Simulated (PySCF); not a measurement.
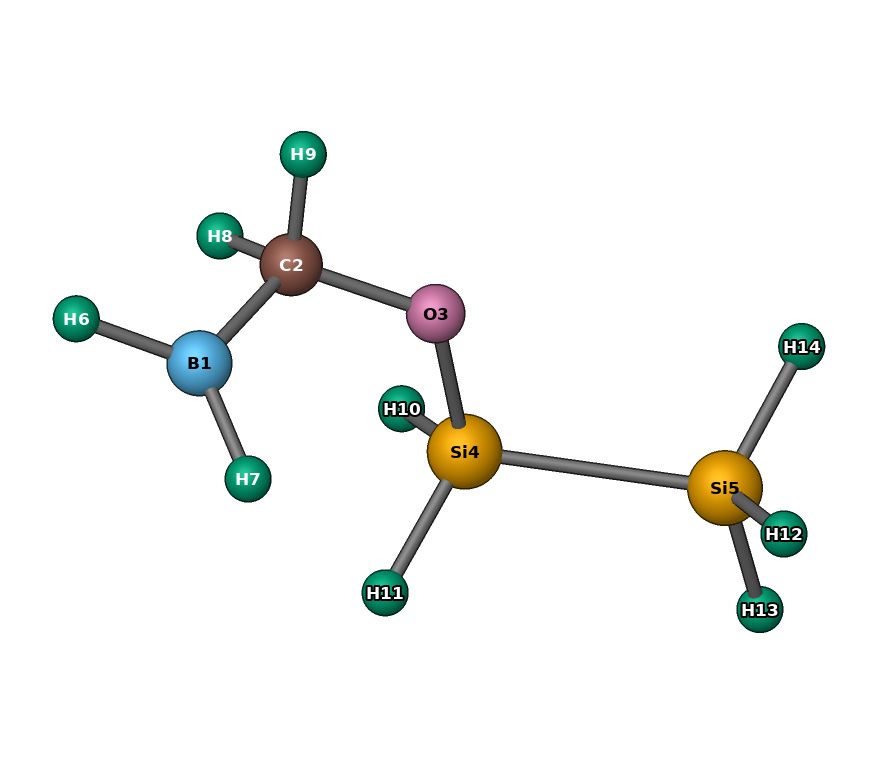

The questions are on isotropic NMR shieldings of the Si atoms. The geometry was computed by an optimisation with PBE0-D3(BJ)/def2-SVP. No frequency run is at hand to confirm it as a minimum. Properties computed with GIAO WP04/pcSseg-1 NMR shielding, non-relativistic, gas phase (PySCF 2.14.0).

Give the isotropic NMR shieldings of the Si atoms atom by atom.

```json
{"atom": "Si4", "σ (ppm)": "361.0"}
{"atom": "Si5", "σ (ppm)": "428.5"}
```

Cost: the WP04/pcSseg-1 NMR shielding run behind this (14 atoms in its input) took 16 s of wall time on one thread of Arm Neoverse V1, with a peak memory of 0.78 GiB. The host was shared with other jobs, which can slow a run.
